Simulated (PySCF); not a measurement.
**NMR shielding calculation of C₃H₅NOSi**

System: C₃H₅NOSi, SMILES [SiH3]c1ccon1.
Method: GIAO LC-wPBE/pcSseg-1 NMR shielding, non-relativistic, gas phase (PySCF 2.14.0).

The geometry comes from this level: GFN1-xTB. Figures and captions count atoms from 1; the log counts them from 0 in places.

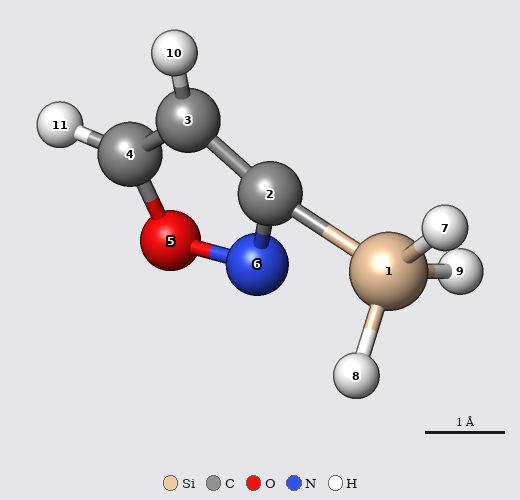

Figure 1. The structure (ball-and-stick view, seen at a tilt; atoms are numbered from 1 in the order of the input).

## Input file
```
{"job": {"xc": "LC-wPBE", "basis": "pcSseg-1", "kind": "nmr", "pop": false}, "charge": 0, "multiplicity": 1}
Si     1.915714    -0.167860    -0.122994
C      0.110683     0.128728     0.277786
C     -1.130420     0.472238     0.860320
C     -2.053817     0.105857    -0.072946
O     -1.467074    -0.419268    -1.145642
N     -0.128135    -0.401666    -0.920400
H      2.814578     0.262201     0.945409
H      2.124353    -1.587772    -0.309610
H      2.261900     0.593884    -1.303935
H     -1.308198     0.920827     1.822177
H     -3.131032     0.165063    -0.093082
```

The first line tells a small driver script what to run in PySCF; the rest is the geometry in Å.

Run on 1 CPU thread, shared host.

Launched with:
```bash
OMP_NUM_THREADS=1 python <driver script> task.json out
```

## Log
```
coarse grid: 10136 points
cycle   1  E = -536.2997736473  dE =  1.323e+00  |g| = 4.539e-01  |ddm| = 3.149e+00
cycle   2  E = -536.3249195792  dE = -2.515e-02  |g| = 3.910e-01  |ddm| = 5.566e-01
cycle   3  E = -536.3491753786  dE = -2.426e-02  |g| = 1.013e-01  |ddm| = 2.472e-01
cycle   4  E = -536.3509912219  dE = -1.816e-03  |g| = 3.356e-02  |ddm| = 9.362e-02
cycle   5  E = -536.3512493632  dE = -2.581e-04  |g| = 1.071e-02  |ddm| = 4.470e-02
cycle   6  E = -536.3512824100  dE = -3.305e-05  |g| = 2.398e-03  |ddm| = 1.572e-02
cycle   7  E = -536.3512850495  dE = -2.639e-06  |g| = 8.597e-04  |ddm| = 4.794e-03
final grid: 94616 points
cycle   8  E = -536.4068868183  dE = -3.415e-05  |g| = 6.129e-03  |ddm| = 2.964e-02
cycle   9  E = -536.4068865339  dE =  2.843e-07  |g| = 6.206e-03  |ddm| = 6.195e-03
cycle  10  E = -536.4068925167  dE = -5.983e-06  |g| = 9.956e-04  |ddm| = 3.127e-03
cycle  11  E = -536.4068926649  dE = -1.482e-07  |g| = 1.781e-04  |ddm| = 7.137e-04
cycle  12  E = -536.4068926914  dE = -2.647e-08  |g| = 1.178e-04  |ddm| = 3.429e-04
cycle  13  E = -536.4068926952  dE = -3.873e-09  |g| = 3.527e-05  |ddm| = 1.374e-04
cycle  14  E = -536.4068926959  dE = -6.470e-10  |g| = 1.740e-05  |ddm| = 6.322e-05
```

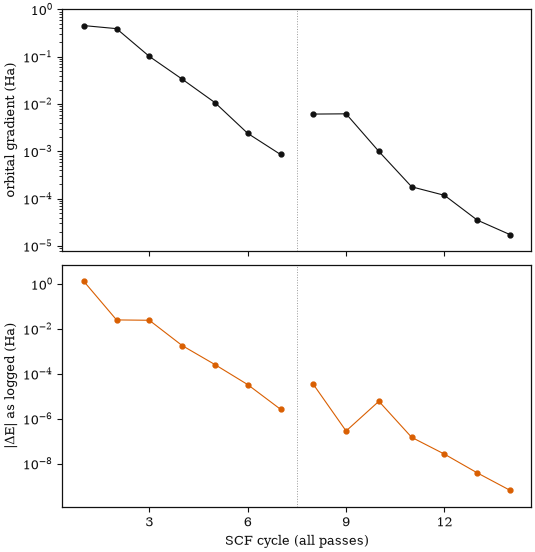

Figure 2. Convergence of the self-consistent field: orbital gradient and size of the energy change against the SCF cycle. The dotted line marks the change from a coarse to the final integration grid. The first 7 cycles use a coarse grid, the final grid takes over at cycle 8, and the field converges after 14 cycles in all.

```
converged SCF energy = -536.4068926959

GIAO shielding tensors (ppm)
atom      isotropic    diamagn.    paramagn.     s11        s22        s33       span
  0 Si     438.692     878.612    -439.920    408.717    440.725    466.634     57.917
  1 C       19.609     257.750    -238.141   -100.596     -0.341    159.763    260.359
  2 C       75.915     256.126    -180.211      0.624     74.788    152.333    151.710
  3 C       20.839     254.243    -233.405    -74.150     17.126    119.540    193.691
  4 O      -88.269     395.667    -483.936   -240.316   -175.579    151.088    391.404
  5 N     -169.426     326.399    -495.825   -411.251   -148.418     51.391    462.642
  6 H       27.409      28.267      -0.858     23.934     26.039     32.254      8.319
  7 H       26.933      28.632      -1.700     23.122     26.008     31.669      8.548
  8 H       26.931      28.627      -1.695     23.117     26.009     31.668      8.551
  9 H       24.993      30.595      -5.603     22.398     25.774     26.805      4.408
 10 H       23.006      28.974      -5.968     21.149     23.044     24.825      3.677
```

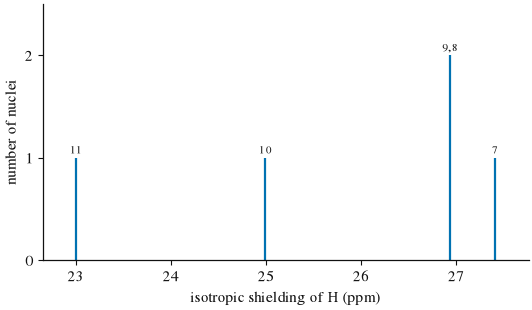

Figure 3. Isotropic shieldings of the hydrogen nuclei in this fixed geometry, labelled by atom number; shielding grows to the right, so chemical shift grows to the left. The least shielded is H11 (23.0 ppm), the most shielded H7 (27.4 ppm).

## Summary

| quantity | value |
| --- | --- |
| outcome | converged |
| total energy | −536.406893 hartree |
| HOMO | −10.74 eV |
| LUMO | 1.33 eV |
| dipole moment | 2.82 D |
| isotropic shielding, Si | 438.7 ppm |
| isotropic shielding, C | 19.6 to 75.9 ppm |
| isotropic shielding, O | −88.3 ppm |
| isotropic shielding, N | −169.4 ppm |
| isotropic shielding, H | 23.0 to 27.4 ppm |
| wall time | 36 s |
| peak memory | 0.66 GiB |

Hardware used: one thread of AMD EPYC 7571. The machine was shared with other jobs.
